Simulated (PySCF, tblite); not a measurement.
# C₄H₁₁AsO₂Si₂: geometry, infrared bands and NMR shifts

Wanted: the infrared bands and NMR shifts of C₄H₁₁AsO₂Si₂ (`O=C(O[SiH3])[Si@@H]1CCC[AsH]1`), by calculation.

Computed with tblite 0.8.0 and PySCF 2.14.0, with density-fitted response routines of our own, on a single molecule in the gas phase. Atoms count from 0, in the outputs and in this text.

### Step 1. The molecule as given

20 atoms, charge 0, multiplicity 1; geometry from: force field or distance geometry start.

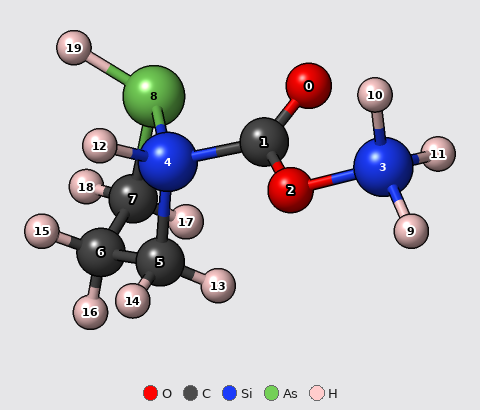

The starting geometry (oxygen red, carbon dark grey, silicon blue, arsenic green, hydrogen pink), atoms numbered.

### Step 2. Geometry optimisation with GFN2-xTB

What the job is given:

```
{"job": {"kind": "relax", "xc": "GFN2-xTB", "basis": "xTB"}, "charge": 0, "multiplicity": 1}
O      1.744000     1.188600    -1.436900
C      1.547800     0.626600    -0.316400
O      2.615800    -0.064200     0.291500
Si     4.120300    -0.075800    -0.582800
Si    -0.059500     0.693800     0.529700
C     -0.876800    -0.980900     0.751400
C     -2.359200    -0.726200     0.750500
C     -2.802000    -0.259000    -0.586600
As    -1.773900     1.399100    -0.928000
H      5.063200    -1.057300     0.010500
H      4.741300     1.247500    -0.443100
H      3.807800    -0.381300    -1.990700
H     -0.057800     1.477200     1.769600
H     -0.536900    -1.721500     0.018700
H     -0.586300    -1.295700     1.780500
H     -2.638900    -0.002800     1.569700
H     -2.856900    -1.684600     0.996900
H     -2.703100    -1.007900    -1.407000
H     -3.854200     0.042100    -0.531300
H     -2.539800     2.593200    -0.249100
```

The run is started by

```sh
$ OMP_NUM_THREADS=1 python probes_run.py task.json out
```

This one command runs all jobs of the session in turn.

Standard output:

```text
step      E/eV     max force
  0    -765.83730    5.604
  1    -766.25189    4.994
  2    -766.48767    1.255
  3    -766.61278    0.979
  4    -766.75478    0.631
  5    -766.78056    0.556
  6    -766.83572    0.549
  7    -766.86143    0.468
  8    -766.89158    0.437
  9    -766.91078    0.378
 10    -766.92713    0.378
 11    -766.93866    0.319
 12    -766.95093    0.259
 13    -766.96093    0.247
 14    -766.96931    0.203
 15    -766.97524    0.167
 16    -766.97901    0.142
 17    -766.98194    0.113
 18    -766.98451    0.116
 19    -766.98680    0.115
 20    -766.98873    0.110
 21    -766.99032    0.104
 22    -766.99186    0.102
 23    -766.99359    0.102
 24    -766.99545    0.090
 25    -766.99724    0.097
 26    -766.99888    0.109
 27    -767.00027    0.110
 28    -767.00136    0.085
 29    -767.00237    0.103
 30    -767.00355    0.121
 31    -767.00502    0.117
 32    -767.00657    0.109
 33    -767.00787    0.081
 34    -767.00890    0.078
 35    -767.00998    0.079
 36    -767.01130    0.111
 37    -767.01272    0.112
 38    -767.01388    0.071
 39    -767.01468    0.055
 40    -767.01530    0.059
 41    -767.01592    0.059
 42    -767.01659    0.062
 43    -767.01734    0.072
 44    -767.01816    0.065
 45    -767.01899    0.077
 46    -767.01972    0.073
 47    -767.02035    0.071
 48    -767.02094    0.077
 49    -767.02158    0.064
 50    -767.02233    0.077
 51    -767.02308    0.072
 52    -767.02371    0.061
 53    -767.02418    0.052
 54    -767.02455    0.036
 55    -767.02492    0.042
 56    -767.02535    0.064
 57    -767.02595    0.089
 58    -767.02675    0.102
 59    -767.02768    0.092
 60    -767.02857    0.076
 61    -767.02932    0.071
 62    -767.02998    0.068
 63    -767.03060    0.059
 64    -767.03114    0.048
 65    -767.03156    0.048
 66    -767.03193    0.043
 67    -767.03234    0.052
 68    -767.03280    0.109
 69    -767.03331    0.072
 70    -767.03382    0.089
 71    -767.03432    0.047
 72    -767.03461    0.080
 73    -767.03502    0.043
 74    -767.03545    0.037
 75    -767.03585    0.073
 76    -767.03621    0.053
 77    -767.03671    0.078
 78    -767.03715    0.066
 79    -767.03755    0.045
 80    -767.03781    0.042
 81    -767.03835    0.054
 82    -767.03896    0.074
 83    -767.03963    0.091
 84    -767.04024    0.099
 85    -767.04090    0.085
 86    -767.04162    0.094
 87    -767.04221    0.047
 88    -767.04224    0.207
 89    -767.04270    0.031
 90    -767.04281    0.032
 91    -767.04313    0.039
 92    -767.04330    0.040
 93    -767.04353    0.041
 94    -767.04371    0.038
 95    -767.04395    0.038
 96    -767.04430    0.049
 97    -767.04471    0.056
 98    -767.04502    0.058
 99    -767.04516    0.039
100    -767.04527    0.091
101    -767.04540    0.050
102    -767.04573    0.038
103    -767.04599    0.061
104    -767.04626    0.032
105    -767.04645    0.032
106    -767.04662    0.059
107    -767.04688    0.095
108    -767.04728    0.123
109    -767.04776    0.111
110    -767.04814    0.053
111    -767.04838    0.033
112    -767.04862    0.081
113    -767.04889    0.097
114    -767.04914    0.072
115    -767.04939    0.037
116    -767.04971    0.037
117    -767.05015    0.068
118    -767.05067    0.074
119    -767.05115    0.045
120    -767.05155    0.046
121    -767.05193    0.085
122    -767.05233    0.120
123    -767.05288    0.098
124    -767.05352    0.058
125    -767.05453    0.093
126    -767.05507    0.111
127    -767.05565    0.072
128    -767.05623    0.055
129    -767.05672    0.052
130    -767.05784    0.084
131    -767.05833    0.078
132    -767.05926    0.078
133    -767.06015    0.083
134    -767.06071    0.122
135    -767.06117    0.060
136    -767.06161    0.060
137    -767.06199    0.143
138    -767.06240    0.049
139    -767.06256    0.024
140    -767.06268    0.022
141    -767.06276    0.022
142    -767.06285    0.020
143    -767.06291    0.018
144    -767.06294    0.014
145    -767.06297    0.014
146    -767.06300    0.020
147    -767.06302    0.025
148    -767.06305    0.025
149    -767.06307    0.018
150    -767.06309    0.009
```

Relaxation path: (not every step is listed)

| step | energy from step 0 (eV) | largest force (eV/Å) |
| --- | --- | --- |
| 0 | 0.0000 | 5.6039 |
| 1 | -0.4146 | 4.9938 |
| 2 | -0.6504 | 1.2548 |
| 3 | -0.7755 | 0.9786 |
| 4 | -0.9175 | 0.6314 |
| 5 | -0.9433 | 0.5556 |
| 6 | -0.9984 | 0.5488 |
| 7 | -1.0241 | 0.4676 |
| 8 | -1.0543 | 0.4365 |
| 21 | -1.1530 | 0.1037 |
| 34 | -1.1716 | 0.0785 |
| 47 | -1.1830 | 0.0706 |
| 60 | -1.1913 | 0.0757 |
| 73 | -1.1977 | 0.0428 |
| 86 | -1.2043 | 0.0943 |
| 99 | -1.2079 | 0.0393 |
| 112 | -1.2113 | 0.0806 |
| 125 | -1.2172 | 0.0932 |
| 138 | -1.2251 | 0.0489 |
| 145 | -1.2257 | 0.0143 |
| 146 | -1.2257 | 0.0202 |
| 147 | -1.2257 | 0.0248 |
| 148 | -1.2257 | 0.0248 |
| 149 | -1.2258 | 0.0181 |
| 150 | -1.2258 | 0.0094 |

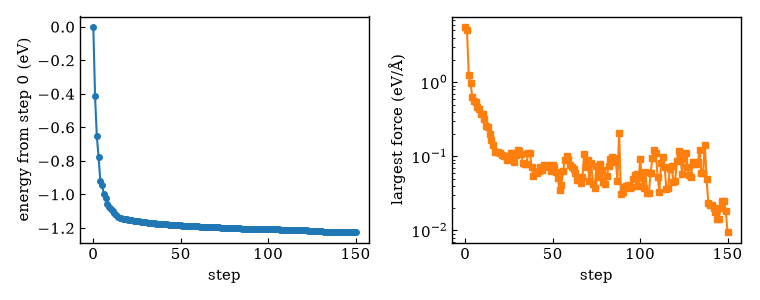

Energy and force, step by step.

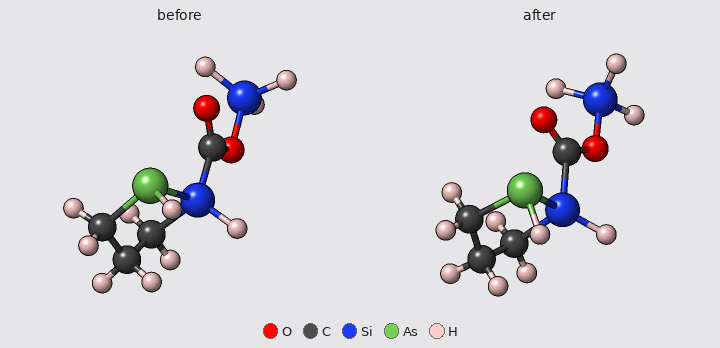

The geometry before (left) and after (right).

Close pairs (by a distance rule), those that changed most:

| bond | before (Å) | after (Å) | change (Å) |
| --- | --- | --- | --- |
| C1–Si4 | 1.818 | 1.910 | +0.093 |
| C1–O2 | 1.410 | 1.322 | -0.087 |
| O2–Si3 | 1.740 | 1.669 | -0.072 |
| O0–C1 | 1.269 | 1.211 | -0.058 |
| As8–H19 | 1.573 | 1.517 | -0.056 |
| Si4–C5 | 1.877 | 1.921 | +0.044 |
| C6–C7 | 1.484 | 1.525 | +0.041 |
| Si4–As8 | 2.358 | 2.324 | -0.034 |

The next job starts from the end point, and lists it.

### Step 3. Vibrational analysis with GFN2-xTB

What the job is given:

```
{"job": {"kind": "ir", "xc": "GFN2-xTB", "basis": "xTB"}, "charge": 0, "multiplicity": 1}
O      1.327971     0.634804    -1.565789
C      1.441737     0.537285    -0.363871
O      2.601363     0.259140     0.207857
Si     3.975438     0.004414    -0.703904
Si    -0.078615     0.761957     0.770474
C     -0.913103    -0.958114     0.953524
C     -2.383436    -0.780789     0.587069
C     -2.520295    -0.024219    -0.729786
As    -1.611634     1.752107    -0.668268
H      4.900971    -0.251375     0.390159
H      4.273490     1.209347    -1.466614
H      3.759619    -1.150732    -1.567722
H      0.345549     1.276573     2.083003
H     -0.455374    -1.673288     0.266728
H     -0.820532    -1.367246     1.959010
H     -2.885478    -0.218211     1.381903
H     -2.877183    -1.754758     0.510620
H     -2.050525    -0.596001    -1.536724
H     -3.574399     0.099999    -0.996365
H     -2.460713     2.249784     0.485660
```

Standard output:

```text
mode    cm-1     km/mol
  1      23.6      0.85
  2      32.5      0.70
  3      53.5      0.39
  4      84.8      1.68
  5     111.3      7.17
  6     126.5      1.48
  7     144.8      3.95
  8     187.2      4.13
  9     259.3      0.35
 10     268.5      3.26
 11     376.6     16.79
 12     411.3     16.09
 13     463.8     16.38
 14     502.8      9.04
 15     534.5     19.96
 16     555.7    211.43
 17     586.6     40.28
 18     602.0    126.51
 19     621.4     61.06
 20     657.6     74.45
 21     672.3     26.63
 22     685.4     30.98
 23     740.6    360.46
 24     751.1    193.05
 25     772.7     58.68
 26     780.3    187.96
 27     791.5    257.20
 28     821.5     58.44
 29     827.0     14.35
 30     943.5      1.36
 31     961.2     44.05
 32    1044.2      9.87
 33    1094.8      0.11
 34    1129.0     11.51
 35    1197.8    348.89
 36    1204.1      5.86
 37    1248.0      4.64
 38    1271.8      2.66
 39    1331.9      2.08
 40    1453.8      0.92
 41    1467.2      3.24
 42    1495.3      1.81
 43    1689.0    212.04
 44    1829.3    712.99
 45    2168.9    338.90
 46    2303.5    292.14
 47    2321.4    182.25
 48    2336.1    227.50
 49    2919.3     25.91
 50    2926.9     61.87
 51    2937.5     38.07
 52    2946.7     65.41
 53    2963.4     42.70
 54    2992.5     20.01
```

The strongest bands and the atoms that carry them (share of the mass-weighted mode):

| cm⁻¹ | km/mol | atoms |
| --- | --- | --- |
| 741 | 360.5 | O2 54 %, Si3 32 % |
| 792 | 257.2 | H11 34 %, H10 32 %, H9 19 % |
| 1198 | 348.9 | C1 62 %, O2 34 % |
| 1689 | 212.0 | C1 59 %, O0 40 % |
| 1829 | 713.0 | H19 98 % |
| 2169 | 338.9 | H12 97 % |
| 2304 | 292.1 | H11 87 % |
| 2336 | 227.5 | H9 96 % |

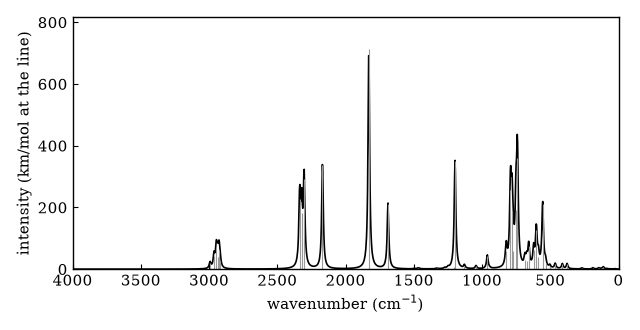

The infrared spectrum from these modes, unscaled. Lines are broadened to a width of 14 cm⁻¹ (Lorentzian).

### Step 4. Shielding tensors: PBE0/pcSseg-1

The job, as its differences from that of step 3:

```diff
@@ -1,2 +1,2 @@
-{"job": {"kind": "ir", "xc": "GFN2-xTB", "basis": "xTB"}, "charge": 0, "multiplicity": 1}
+{"job": {"kind": "nmr", "xc": "PBE0", "basis": "pcSseg-1"}, "charge": 0, "multiplicity": 1}
 O      1.327971     0.634804    -1.565789
```

With the program's defaults for keys left out, this is: GIAO PBE0/pcSseg-1 NMR shielding, non-relativistic, gas phase.

Standard output:

```text
coarse grid: 78432 points
cycle   1  E = -3123.0672452224  dE =  3.405e-01  |g| = 1.152e+00  |ddm| = 4.288e+00
cycle   2  E = -3122.6901365867  dE =  3.771e-01  |g| = 1.740e+00  |ddm| = 1.813e+00
cycle   3  E = -3123.2195829288  dE = -5.294e-01  |g| = 4.254e-01  |ddm| = 1.419e+00
cycle   4  E = -3123.2478856188  dE = -2.830e-02  |g| = 1.546e-01  |ddm| = 3.285e-01
cycle   5  E = -3123.2519003504  dE = -4.015e-03  |g| = 3.561e-02  |ddm| = 1.136e-01
cycle   6  E = -3123.2520925512  dE = -1.922e-04  |g| = 7.340e-03  |ddm| = 2.673e-02
cycle   7  E = -3123.2521013266  dE = -8.775e-06  |g| = 2.355e-03  |ddm| = 9.230e-03
final grid: 163272 points
cycle   8  E = -3123.2521143070  dE =  1.666e-06  |g| = 3.703e-03  |ddm| = 7.596e-03
cycle   9  E = -3123.2521081410  dE =  6.166e-06  |g| = 6.599e-03  |ddm| = 9.286e-03
cycle  10  E = -3123.2521175094  dE = -9.368e-06  |g| = 1.006e-03  |ddm| = 5.372e-03
cycle  11  E = -3123.2521177185  dE = -2.091e-07  |g| = 9.998e-05  |ddm| = 8.095e-04
cycle  12  E = -3123.2521177205  dE = -1.946e-09  |g| = 2.147e-05  |ddm| = 1.113e-04
cycle  13  E = -3123.2521177205  dE = -9.049e-11  |g| = 5.574e-06  |ddm| = 2.124e-05
converged SCF energy = -3123.2521177205

GIAO shielding tensors (ppm)
atom      isotropic    diamagn.    paramagn.     s11        s22        s33       span
  0 O     -196.887     402.212    -599.099   -549.000   -291.754    250.092    799.092
  1 C       -9.099     258.562    -267.661   -114.569      9.998     77.274    191.843
  2 O      121.101     399.248    -278.148    -49.203    195.409    217.096    266.299
  3 Si     392.132     879.563    -487.431    364.533    365.855    446.008     81.474
  4 Si     354.892     880.807    -525.915    294.959    340.815    428.902    133.943
  5 C      168.241     252.543     -84.302    149.742    166.806    188.175     38.433
  6 C      148.707     247.737     -99.029    128.331    143.098    174.693     46.363
  7 C      155.155     249.570     -94.415    126.762    161.270    177.432     50.671
  8 As    1727.182    2878.122   -1150.939   1529.569   1619.025   2032.953    503.385
  9 H       27.228      28.534      -1.306     23.605     26.002     32.077      8.473
 10 H       26.744      27.983      -1.238     23.237     25.323     31.673      8.435
 11 H       26.791      29.163      -2.371     23.270     25.543     31.560      8.290
 12 H       26.501      29.062      -2.561     22.596     24.408     32.499      9.903
 13 H       30.880      33.133      -2.253     25.839     28.884     37.917     12.077
 14 H       30.015      31.318      -1.303     24.258     27.693     38.095     13.838
 15 H       30.577      30.748      -0.171     25.921     28.309     37.502     11.582
 16 H       29.041      28.950       0.092     22.640     26.906     37.578     14.938
 17 H       30.324      31.300      -0.976     25.242     27.822     37.907     12.665
 18 H       29.341      29.234       0.107     22.500     27.298     38.224     15.725
 19 H       29.568      30.652      -1.084     22.931     23.977     41.797     18.866
```

Run time: 75 s. Hardware: 1 thread of Arm Neoverse V1, shared host; peak memory 1.2 GiB.

Shifts follow as δ = σ(reference) − σ, with reference shieldings (ppm) from runs at the same level and on the same kind of geometry: 1H TMS 31.72, 13C TMS 186.9, 29Si TMS 349.2, 17O H2O 336.1, 75As AsH3 1989. The references are single molecules in the gas phase, so shifts against H2O, NH3, PH3, H3PO4 or CFCl3 are not on the usual liquid scales and can be off by tens of ppm. Shifts against hydride references such as AlH4− lie on their own scale. Atoms listed in one row are averaged.

| atoms | environment | σ (ppm) | δ (ppm) |
| --- | --- | --- | --- |
| C1 | carbonyl carbon | -9.1 | 196.0 |
| C6 | sp3 CH2 in a ring | 148.7 | 38.2 |
| C7 | sp3 CH2 bonded to As | 155.2 | 31.8 |
| C5 | sp3 CH2 bonded to Si | 168.2 | 18.7 |
| H12 | hydrogen on a silicon bonded to 2 C, As, in a 5-membered ring | 26.50 | 5.22 |
| H9, H10, H11 | hydrogen on a silicon bonded to O | 26.92 | 4.80 |
| H16 | hydrogen on an sp3 CH2 in a ring | 29.04 | 2.68 |
| H18 | hydrogen on an sp3 CH2 bonded to As | 29.34 | 2.38 |
| H19 | hydrogen on an arsenic bonded to C, Si, in a 5-membered ring | 29.57 | 2.15 |
| H14 | hydrogen on an sp3 CH2 bonded to Si | 30.02 | 1.70 |
| H17 | hydrogen on an sp3 CH2 bonded to As | 30.32 | 1.39 |
| H15 | hydrogen on an sp3 CH2 in a ring | 30.58 | 1.14 |
| H13 | hydrogen on an sp3 CH2 bonded to Si | 30.88 | 0.84 |
| O0 | carbonyl oxygen | -196.9 | 533.0 |
| O2 | oxygen bonded to C, Si | 121.1 | 215.0 |
| Si4 | silicon bonded to 2 C, As, H, in a 5-membered ring | 354.9 | -5.7 |
| Si3 | silicon bonded to O, 3 H | 392.1 | -43.0 |
| As8 | arsenic bonded to C, Si, H, in a 5-membered ring | 1727 | 262 |

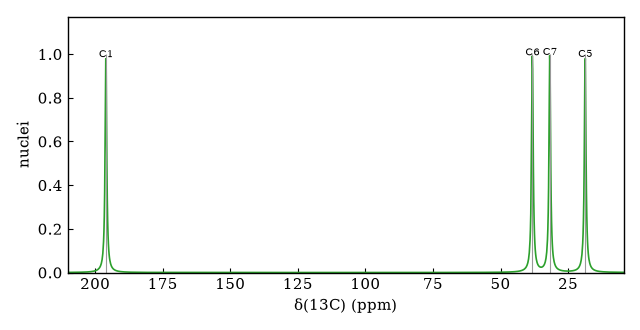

13C lines at the computed shifts, without couplings. Lines are broadened to a width of 0.71 ppm (Lorentzian).

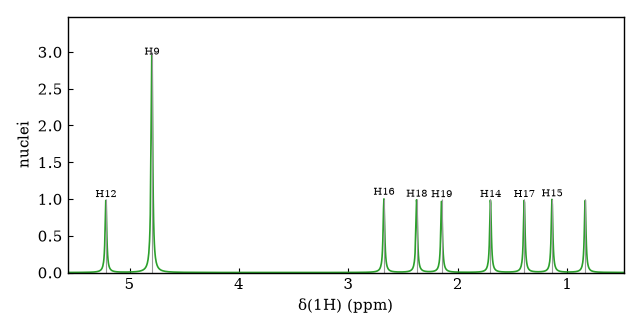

1H lines at the computed shifts, without couplings. Lines are broadened to a width of 0.02 ppm (Lorentzian).

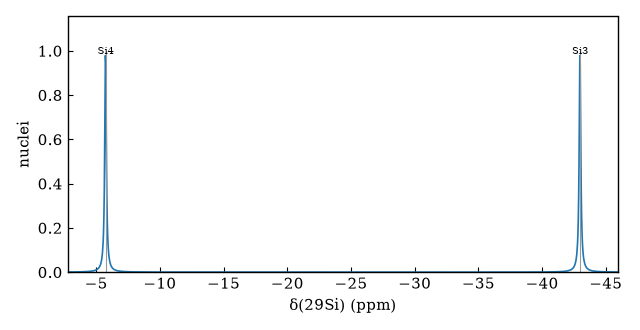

29Si lines at the computed shifts, without couplings. Lines are broadened to a width of 0.15 ppm (Lorentzian).

Charges from the same density, by scheme (e):

| atoms | Mulliken | IAO | Hirshfeld | ESP fit |
| --- | --- | --- | --- | --- |
| O0 | -0.41 | -0.45 | -0.24 | -0.51 |
| C1 | 0.26 | 0.28 | 0.12 | 0.69 |
| O2 | -0.57 | -0.58 | -0.19 | -0.54 |
| Si3 | 0.67 | 0.84 | 0.39 | 0.55 |
| Si4 | 0.80 | 0.63 | 0.28 | 0.28 |
| C5 | -0.52 | -0.52 | -0.16 | -0.20 |
| C6 | -0.21 | -0.24 | -0.07 | -0.03 |
| C7 | -0.36 | -0.42 | -0.11 | 0.00 |
| As8 | -0.23 | 0.12 | 0.08 | -0.25 |

ESP fit charges:

O0 -0.51; C1 0.69; O2 -0.54; Si3 0.55; Si4 0.28; C5 -0.20; C6 -0.03; C7 0.00; As8 -0.25; H9 -0.09; H10 -0.08; H11 -0.09; H12 -0.09; H13 0.06; H14 0.06; H15 0.03; H16 0.01; H17 0.07; H18 0.05; H19 0.06

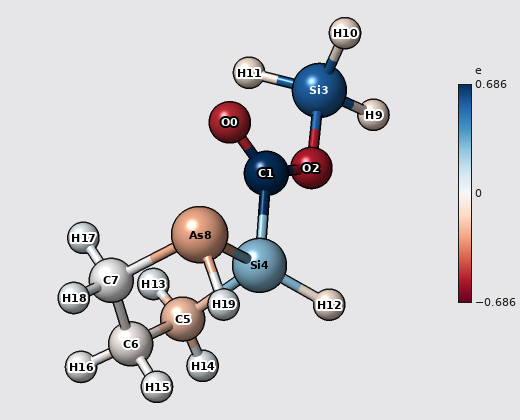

ESP fit charges, as colours on the atoms.

Mayer bond orders: O0–C1 1.83, C1–O2 1.05, O2–Si3 0.83, C1–Si4 0.75, Si4–C5 0.93, C5–C6 1.04, C6–C7 1.01, C7–As8 1.01, As8–Si4 0.93.

Ring of atoms Si4, C5, C6, C7, As8: NICS(0) -5.9, NICS(1) -4.8, NICS(1)zz -2.6 ppm (means of both faces).

### Step 5. What came out

| quantity | value |
| --- | --- |
| strongest single infrared mode (GFN2-xTB) | 1829 cm⁻¹, 713 km/mol |
| zero-point energy (GFN2-xTB) | 85.2 kcal/mol |
| 13C shifts against TMS (PBE0/pcSseg-1) | 196.0, 38.2, 31.8, 18.7 ppm |
| 1H shifts against TMS (PBE0/pcSseg-1, means over atoms taken as alike) | 5.22, 4.80, 2.68, 2.38, 2.15, 1.70, 1.39, 1.14, 0.84 ppm |
| 17O shifts against H2O (PBE0/pcSseg-1) | 533.0, 215.0 ppm |
| 29Si shifts against TMS (PBE0/pcSseg-1) | -5.7, -43.0 ppm |
| 75As shifts against AsH3 (PBE0/pcSseg-1) | 262 ppm |

In words: Relaxing lowered the energy by 1.226 eV in 150 steps; the close pair that moved most is C1–Si4, from 1.818 to 1.910 Å. All 54 modes are real, so the xTB geometry is a minimum. The strongest single mode, at 1829 cm⁻¹, moves mainly H19. Unscaled tight-binding wavenumbers are off by several per cent, some by more. Its intensities can rank the bands wrongly. At PBE0/pcSseg-1: The largest span, 799 ppm, is at O0, where the paramagnetic term is -599 ppm. Spin-orbit coupling is left out, which matters for shieldings and couplings at and beside the heavy atoms.
